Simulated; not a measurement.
**Two runs on AlNH3OF**

System: AlNH3OF, SMILES [NH2][Al]([OH])[F].
Method of run 1: RKS SPW92 (LDA)/def2-TZVP.

Text and figures count atoms from 1; the logs count them from 0 in places.

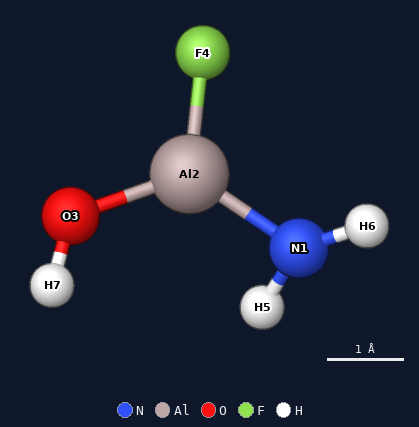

Figure 1. The structure as given in the input (ball-and-stick view, seen on its broad side; atoms are numbered from 1 in the order of the input). Sticks mark near contacts. Bond lengths as drawn: Al–F 1.64 Å, Al–N 1.75 Å, Al–O 1.68 Å, H–N 1.02 Å and H–O 0.97 Å.

## The input, run 1
```yaml
crystal:
  periodic: [false, false, false]
  atoms:
    - { symbol: "N", position_ang: [-0.570981, 0.925885, -0.530997] }
    - { symbol: Al, position_ang: [-0.129538, -0.623963, 0.150933] }
    - { symbol: O, position_ang: [-0.631031, -2.123854, -0.419035] }
    - { symbol: F, position_ang: [0.860029, -0.628843, 1.460953] }
    - { symbol: H, position_ang: [-1.503649, 0.585058, -0.751964] }
    - { symbol: H, position_ang: [0.031597, 1.74202, -0.589282] }
    - { symbol: H, position_ang: [-1.211986, -2.265091, -1.178285] }
basis:
  gaussian: { orbitals: def2-TZVP }
hamiltonian:
  xc: lda
output:
  forces: true
```

Launched with:
```bash
dft run input.yaml --threads 1 --pin off --max-ram 2560MiB --backend cpu --events-out ev --progress --plain --runs-dir out
```

Hardware: 1 thread of AMD EPYC (Zen 5), 16 GiB of memory available, shared host.

## Output (run 1)
```
Engine: dft, x86_64-unknown-linux-gnu
Functional definition: SPW92
  exchange = slater_x
  correlation = pw_c
853 factors; their error is unknown
mean field evaluation 1: about -12814.8091 eV, gradient 1.1e2 eV
mean field evaluation 2: about -12745.3272 eV, gradient 2.0e2 eV
mean field evaluation 4: about -12832.8526 eV, gradient 2.3e1 eV
mean field evaluation 8: about -12833.7385 eV, gradient 1.0e-1 eV
mean field evaluation 16: about -12833.7257 eV, gradient 3.3e-4 eV
mean field -12833.72570433 eV, -471.6307206223 hartree, gradient 3.0e-5 eV, S^2 0.000000; 0 other end points of the search recorded, 0 dependent functions left out
the calculation of the forces begins
reference -12833.72574283 eV, -471.6307220372 hartree; 20, 20 occupied and 128, 128 virtual orbitals, 853 factors
Total energy: -12833.72574283 eV, -471.6307220372 hartree
Atom 0 at    -0.570981     0.925885    -0.530997 Å, force     0.714447    -2.201910     0.833147 eV/Å
Atom 1 at    -0.129538    -0.623963     0.150933 Å, force     1.114922    -0.035008     0.535086 eV/Å
Atom 2 at    -0.631031    -2.123854    -0.419035 Å, force    -0.250183     0.050071     0.088541 eV/Å
Atom 3 at     0.860029    -0.628843     1.460953 Å, force     0.121736    -0.220174     0.050054 eV/Å
Atom 4 at    -1.503649     0.585058    -0.751964 Å, force    -0.512608     2.123598    -1.088098 eV/Å
Atom 5 at     0.031597     1.742020    -0.589282 Å, force    -1.226065     0.317792    -0.362412 eV/Å
Atom 6 at    -1.211986    -2.265091    -1.178285 Å, force     0.037751    -0.034369    -0.056318 eV/Å
Dipole moment:    -0.387290     0.202489    -0.507791 e Å
```

For run 2 the input was changed thus:
```diff
-    - { symbol: O, position_ang: [-0.631031, -2.123854, -0.419035] }
-    - { symbol: F, position_ang: [0.860029, -0.628843, 1.460953] }
-    - { symbol: H, position_ang: [-1.503649, 0.585058, -0.751964] }
+    - { symbol: O, position_ang: [0.42623, -1.953111, -0.715393] }
+    - { symbol: F, position_ang: [-0.264431, -0.810277, 1.776513] }
+    - { symbol: H, position_ang: [-1.426803, 0.391011, -0.658811] }
-    - { symbol: H, position_ang: [-1.211986, -2.265091, -1.178285] }
+    - { symbol: H, position_ang: [0.551656, -1.980524, -1.673219] }
```

Predict how the results change.

With the same method and basis, run 2 lies 20.7 kcal/mol higher. The largest force goes from 2.460 to 3.499 eV/Å.

## Output (run 2)
```
Engine: dft, x86_64-unknown-linux-gnu
Functional definition: SPW92
  exchange = slater_x
  correlation = pw_c
853 factors; their error is unknown
mean field evaluation 1: about -12813.8778 eV, gradient 1.1e2 eV
mean field evaluation 2: about -12724.8051 eV, gradient 2.1e2 eV
mean field evaluation 4: about -12831.2046 eV, gradient 3.2e1 eV
mean field evaluation 8: about -12832.8373 eV, gradient 1.5e-1 eV
mean field evaluation 16: about -12832.8265 eV, gradient 3.4e-4 eV
mean field -12832.82649605 eV, -471.5976753278 hartree, gradient 5.3e-5 eV, S^2 0.000000; 0 other end points of the search recorded, 0 dependent functions left out
the calculation of the forces begins
reference -12832.82653599 eV, -471.5976767954 hartree; 20, 20 occupied and 128, 128 virtual orbitals, 853 factors
Total energy: -12832.82653599 eV, -471.5976767954 hartree
Atom 0 at    -0.570981     0.925885    -0.530997 Å, force     1.289611    -2.340062     1.023769 eV/Å
Atom 1 at    -0.129538    -0.623963     0.150933 Å, force     1.871304    -0.266133     0.816602 eV/Å
Atom 2 at     0.426230    -1.953111    -0.715393 Å, force    -0.189052    -0.236466     0.146421 eV/Å
Atom 3 at    -0.264431    -0.810277     1.776513 Å, force    -0.057715    -0.311536     0.049315 eV/Å
Atom 4 at    -1.426803     0.391011    -0.658811 Å, force    -1.475051     2.796697    -1.497728 eV/Å
Atom 5 at     0.031597     1.742020    -0.589282 Å, force    -1.421767     0.261220    -0.519130 eV/Å
Atom 6 at     0.551656    -1.980524    -1.673219 Å, force    -0.017330     0.096281    -0.019249 eV/Å
Dipole moment:    -0.014779     0.218519    -0.566460 e Å
```

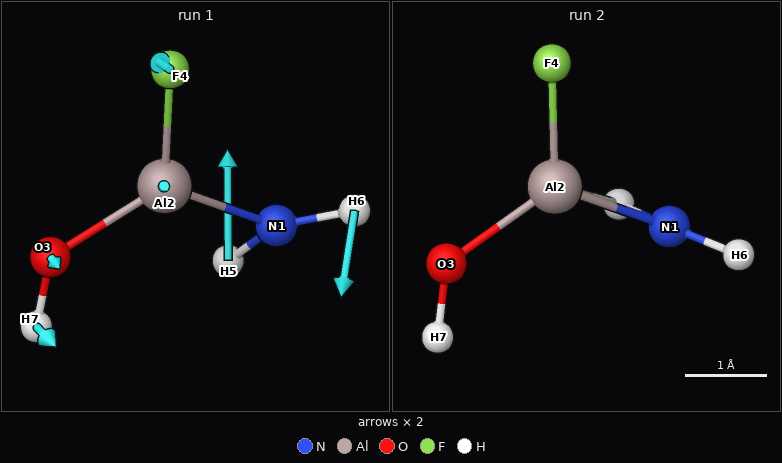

Figure 2. The two input geometries at one scale (ball-and-stick view, seen at a tilt). The teal arrows on the first give the shifts of the atoms after the best rigid fit, magnified 2 times. The largest move after the best rigid fit is that of H5, 0.70 Å. By element the largest moves are H 0.70 Å, F 0.28 Å, O 0.12 Å, Al 0.06 Å, N 0.03 Å. Among the contacts that change: Al2–H5 2.041 → 1.835 Å.

## The two runs side by side

| quantity | run 1 | run 2 |
| --- | --- | --- |
| outcome | converged | converged |
| total energy (hartree) | −471.630722 | −471.597677 |
| largest force (eV/Å) | 2.460 | 3.499 |
| basis functions | 148 | 148 |
| wall time (shared host) | 0.74 s | 0.74 s |
